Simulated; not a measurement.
Geometry relaxation, with input and output: SiH$_{3}$BrO

System: SiH$_{3}$BrO.
Method: RKS r2SCAN-D4/def2-SVP.

The input holds or restrains some coordinates.

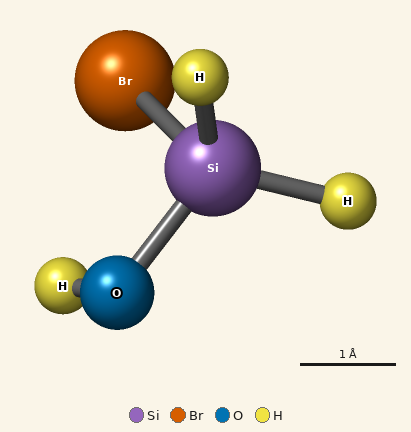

Figure 1. The starting structure (ball-and-stick view, seen at a tilt). Bond lengths as drawn: Br–Si 2.34 Å, H–O 0.93 Å, H–Si 1.48 Å and O–Si 1.65 Å.

Input
```yaml
crystal:
  periodic: [false, false, false]
  atoms:
    - { symbol: Si, position_ang: [-0.024405, 0.418312, 0.240342] }
    - { symbol: Br, position_ang: [1.574002, -1.280655, 0.47044] }
    - { symbol: O, position_ang: [-0.928091, -0.310042, -0.939262] }
    - { symbol: H, position_ang: [-0.507541, -1.119891, -1.104221] }
    - { symbol: H, position_ang: [0.631081, 1.677628, -0.189006] }
    - { symbol: H, position_ang: [-0.745144, 0.614552, 1.521708] }
basis:
  gaussian: { orbitals: def2-SVP }
hamiltonian:
  xc: r2scan
  dispersion: d4
output:
  forces: true
relax:
  f_tol: 0.02
  max_steps: 50
  escape_saddle: false
  constraints: [{ distance: [1, 3] }, { distance: [0, 1] }]
scf:
  lower_state_search: "off"
```

Machine: 1 thread of Arm Neoverse V1, 24 GiB of memory available, shared host.

Run as:
```bash
dft run input.yaml --threads 1 --pin off --max-ram 2560MiB --backend cpu --events-out ev --progress --plain --runs-dir out
```

Log
```
The last accepted step is kept in [file] (removed where the run ends without a failure and the disk answers)
Engine: dft, aarch64-unknown-linux-gnu
Functional definition: r2SCAN
  parameter k0 = 0.174
  parameter k1 = 0.065
  parameter a1 = 4.9479
  exchange = r2scan_x(k0 = k0, k1 = k1, a1 = a1)
  correlation = r2scan_c
these checks for a lower state are left out or cut short: stability, starts, cluster_reference, orbital_swaps, neighbouring_geometries, increment
858 factors; their error is unknown
mean field evaluation 1: about -80003.1804 eV, gradient 4.9e1 eV
mean field evaluation 2: about -79986.4024 eV, gradient 1.0e2 eV
mean field evaluation 4: about -80007.3399 eV, gradient 3.3e0 eV
mean field evaluation 8: about -80007.3566 eV, gradient 3.9e-2 eV
mean field evaluation 16: about -80007.2700 eV, gradient 9.5e-6 eV
mean field -80007.26998871 eV, -2940.2129412096 hartree, gradient 6.8e-7 eV, S^2 0.000000; 0 other end points of the search recorded, 0 dependent functions left out
the calculation of the forces begins
reference -80007.26999636 eV, -2940.2129414910 hartree; 30, 30 occupied and 49, 49 virtual orbitals, 858 factors
relax step   1: F+E_penalty+E_count = -80007.29498909 eV  Δ(F+E_penalty+E_count) = +0.000e0 eV  max|allowed force component| = 2.333e0 eV/Å  Δτ_max = 0.0000 Å  (15 SCF iters, accepted)
  distance Br 1 - H 3 held at 2.615000 Å   reaction = -7.6500e-2 eV/Å
  distance Si 0 - Br 1 held at 2.344001 Å   reaction = +1.0960e0 eV/Å
these checks for a lower state are left out or cut short: stability, starts, cluster_reference, orbital_swaps, neighbouring_geometries, increment
858 factors; their error is unknown
mean field -80007.32490497 eV, -2940.2149593452 hartree, gradient 1.8e-6 eV, S^2 0.000000; 0 other end points of the search recorded, 0 dependent functions left out
the calculation of the forces begins
reference -80007.32491265 eV, -2940.2149596274 hartree; 30, 30 occupied and 49, 49 virtual orbitals, 858 factors
relax step   2: F+E_penalty+E_count = -80007.34993789 eV  Δ(F+E_penalty+E_count) = -5.495e-2 eV  max|allowed force component| = 4.875e-1 eV/Å  Δτ_max = 0.0187 Å  (20 SCF iters, accepted)
  distance Br 1 - H 3 held at 2.615000 Å   reaction = -4.1824e-1 eV/Å
  distance Si 0 - Br 1 held at 2.344001 Å   reaction = +1.2410e0 eV/Å
these checks for a lower state are left out or cut short: stability, starts, cluster_reference, orbital_swaps, neighbouring_geometries, increment
858 factors; their error is unknown
mean field evaluation 32: about -80007.3280 eV, gradient 1.7e-6 eV
mean field -80007.32802960 eV, -2940.2150741733 hartree, gradient 1.7e-6 eV, S^2 0.000000; 0 other end points of the search recorded, 0 dependent functions left out
the calculation of the forces begins
reference -80007.32803729 eV, -2940.2150744556 hartree; 30, 30 occupied and 49, 49 virtual orbitals, 858 factors
relax step   3: F+E_penalty+E_count = -80007.35305745 eV  Δ(F+E_penalty+E_count) = -3.120e-3 eV  max|allowed force component| = 6.009e-2 eV/Å  Δτ_max = 0.0073 Å  (21 SCF iters, accepted)
  distance Br 1 - H 3 held at 2.615000 Å   reaction = -4.8254e-1 eV/Å
  distance Si 0 - Br 1 held at 2.344001 Å   reaction = +1.2305e0 eV/Å
these checks for a lower state are left out or cut short: stability, starts, cluster_reference, orbital_swaps, neighbouring_geometries, increment
858 factors; their error is unknown
mean field -80007.32829229 eV, -2940.2150838267 hartree, gradient 1.7e-6 eV, S^2 0.000000; 0 other end points of the search recorded, 0 dependent functions left out
the calculation of the forces begins
reference -80007.32829997 eV, -2940.2150841090 hartree; 30, 30 occupied and 49, 49 virtual orbitals, 858 factors
relax step   4: F+E_penalty+E_count = -80007.35331823 eV  Δ(F+E_penalty+E_count) = -2.608e-4 eV  max|allowed force component| = 3.548e-2 eV/Å  Δτ_max = 0.0046 Å  (21 SCF iters, accepted)
  distance Br 1 - H 3 held at 2.615000 Å   reaction = -4.9348e-1 eV/Å
  distance Si 0 - Br 1 held at 2.344001 Å   reaction = +1.2436e0 eV/Å
these checks for a lower state are left out or cut short: stability, starts, cluster_reference, orbital_swaps, neighbouring_geometries, increment
858 factors; their error is unknown
mean field -80007.32826346 eV, -2940.2150827674 hartree, gradient 2.0e-6 eV, S^2 0.000000; 0 other end points of the search recorded, 0 dependent functions left out
the calculation of the forces begins
reference -80007.32827114 eV, -2940.2150830496 hartree; 30, 30 occupied and 49, 49 virtual orbitals, 858 factors
relax step   5: F+E_penalty+E_count = -80007.35328719 eV  Δ(F+E_penalty+E_count) = +3.104e-5 eV  max|allowed force component| = 5.360e-2 eV/Å  Δτ_max = 0.0014 Å  (13 SCF iters, rejected (line search))
  distance Br 1 - H 3 held at 2.615000 Å   reaction = -4.9366e-1 eV/Å
  distance Si 0 - Br 1 held at 2.344001 Å   reaction = +1.2466e0 eV/Å
these checks for a lower state are left out or cut short: stability, starts, cluster_reference, orbital_swaps, neighbouring_geometries, increment
858 factors; their error is unknown
mean field -80007.32833269 eV, -2940.2150853114 hartree, gradient 5.0e-7 eV, S^2 0.000000; 0 other end points of the search recorded, 0 dependent functions left out
the calculation of the forces begins
reference -80007.32834037 eV, -2940.2150855937 hartree; 30, 30 occupied and 49, 49 virtual orbitals, 858 factors
relax step   6: F+E_penalty+E_count = -80007.35335688 eV  Δ(F+E_penalty+E_count) = -3.865e-5 eV  max|allowed force component| = 1.608e-2 eV/Å  Δτ_max = 0.0007 Å  (13 SCF iters, accepted)
  distance Br 1 - H 3 held at 2.615000 Å   reaction = -4.9114e-1 eV/Å
  distance Si 0 - Br 1 held at 2.344001 Å   reaction = +1.2411e0 eV/Å
```

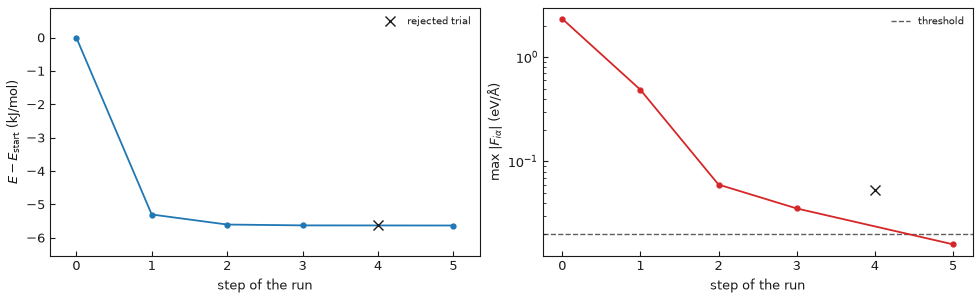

Figure 2. Progress of the restrained relaxation, step by step (the first geometry is step 0 here and step 1 in the log).

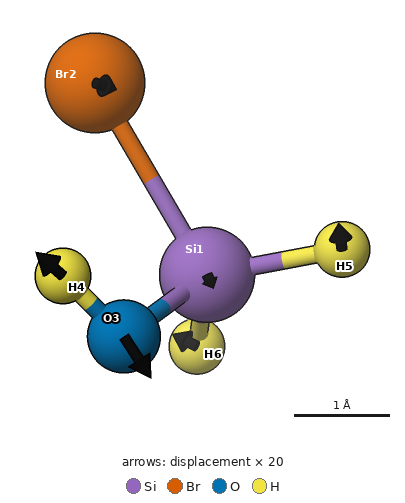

Figure 3. The starting structure with the displacements as black arrows, magnified 20 times (ball-and-stick view, seen at a tilt). The two geometries are laid on each other by the best rigid fit. Over 5 geometry steps the energy falls by 5.63 kJ/mol. The largest force component goes from 2.3 to 0.016 eV/Å. The line search rejected the trial step at point 4 (counted from 0) and went back. The atom that moves furthest after the best rigid fit is O3 (0.027 Å). Largest moves by element: O 0.027 Å, H 0.020 Å, Br 0.015 Å, Si 0.008 Å. Among the contacts that change: O3–H4 0.927 → 0.973 Å. (Atoms are counted from 1 in the order of the input.)

```
Total energy: -80007.35336457 eV, -2940.2160052159 hartree
Atom 0 at    -0.030599     0.423751     0.238737 Å, force     0.855207    -0.900876     0.128166 eV/Å
Atom 1 at     1.574176    -1.267856     0.478531 Å, force    -0.452842     0.868200     0.175222 eV/Å
Atom 2 at    -0.945430    -0.289615    -0.940526 Å, force    -0.016081    -0.004860    -0.015957 eV/Å
Atom 3 at    -0.499667    -1.137928    -1.109083 Å, force    -0.386128     0.036878    -0.287715 eV/Å
Atom 4 at     0.644005     1.671318    -0.195625 Å, force    -0.000676    -0.000132     0.000885 eV/Å
Atom 5 at    -0.742584     0.600234     1.527968 Å, force     0.000521     0.000790    -0.000602 eV/Å
Dipole moment:    -0.091854     0.145141     0.016301 e Å
Checks for a lower state left out: stability, starts, cluster_reference, orbital_swaps, neighbouring_geometries, increment
```

Trajectory as extended XYZ (Å, eV, eV/Å), 6 frames, from step=1 to step=6
```
6
Properties=species:S:1:pos:R:3:forces:R:3 step=1 energy=-80007.29499
Si   -0.0244    0.4183    0.2403    0.8055  -0.9061   0.0849
Br    1.5740   -1.2807    0.4704   -0.4286   0.9070   0.2188
O    -0.9281   -0.3100   -0.9393   -1.1896   2.3333   0.4930
H    -0.5075   -1.1199   -1.1042    0.7754  -2.2461  -0.7721
H     0.6311    1.6776   -0.1890    0.0392  -0.0281  -0.0379
H    -0.7451    0.6146    1.5217   -0.0019  -0.0599   0.0133
6
Properties=species:S:1:pos:R:3:forces:R:3 step=2 energy=-80007.34994
Si   -0.0318    0.4270    0.2398    0.8877  -0.9674   0.1130
Br    1.5714   -1.2665    0.4771   -0.4264   0.8649   0.1944
O    -0.9393   -0.2950   -0.9389   -0.3034   0.4875   0.0589
H    -0.5028   -1.1355   -1.1101   -0.1347  -0.4066  -0.3611
H     0.6463    1.6719   -0.1980   -0.0225   0.0024   0.0109
H    -0.7439    0.5980    1.5301   -0.0007   0.0192  -0.0161
6
Properties=species:S:1:pos:R:3:forces:R:3 step=3 energy=-80007.35306
Si   -0.0282    0.4228    0.2401    0.8461  -0.8852   0.1306
Br    1.5742   -1.2715    0.4763   -0.4464   0.8773   0.1860
O    -0.9423   -0.2903   -0.9384   -0.0601   0.0155  -0.0387
H    -0.5003   -1.1390   -1.1102   -0.3646   0.0121  -0.2858
H     0.6403    1.6736   -0.1941    0.0179  -0.0057  -0.0028
H    -0.7438    0.6044    1.5264    0.0071  -0.0140   0.0106
6
Properties=species:S:1:pos:R:3:forces:R:3 step=4 energy=-80007.35332
Si   -0.0308    0.4239    0.2387    0.8683  -0.8942   0.1429
Br    1.5740   -1.2678    0.4784   -0.4509   0.8673   0.1762
O    -0.9449   -0.2895   -0.9401   -0.0265  -0.0228  -0.0355
H    -0.4998   -1.1382   -1.1094   -0.3898   0.0486  -0.2834
H     0.6440    1.6714   -0.1956   -0.0015  -0.0002   0.0011
H    -0.7426    0.6002    1.5280    0.0004   0.0013  -0.0013
6
Properties=species:S:1:pos:R:3:forces:R:3 step=5 energy=-80007.35329 accepted=F
Si   -0.0301    0.4246    0.2397    0.8251  -0.9500   0.0734
Br    1.5741   -1.2677    0.4785   -0.4517   0.8698   0.1771
O    -0.9457   -0.2897   -0.9408    0.0142   0.0080   0.0164
H    -0.4997   -1.1382   -1.1092   -0.3895   0.0498  -0.2824
H     0.6438    1.6709   -0.1957    0.0084   0.0170  -0.0016
H    -0.7425    0.6000    1.5276   -0.0065   0.0055   0.0170
6
Properties=species:S:1:pos:R:3:forces:R:3 step=6 energy=-80007.35336
Si   -0.0306    0.4238    0.2387    0.8552  -0.9009   0.1282
Br    1.5742   -1.2679    0.4785   -0.4528   0.8682   0.1752
O    -0.9454   -0.2896   -0.9405   -0.0161  -0.0049  -0.0160
H    -0.4997   -1.1379   -1.1091   -0.3861   0.0369  -0.2877
H     0.6440    1.6713   -0.1956   -0.0007  -0.0001   0.0009
H    -0.7426    0.6002    1.5280    0.0005   0.0008  -0.0006
```

Summary

| quantity | value |
| --- | --- |
| outcome | converged under the restraints of the input |
| total energy | −80007.3534 eV |
| mean-field energy | −80007.3283 eV |
| largest force (length of the vector) at the end, held atoms and coordinates included | 1.249 eV/Å |
| wall time | 15 s |
| peak memory | 0.12 GiB |
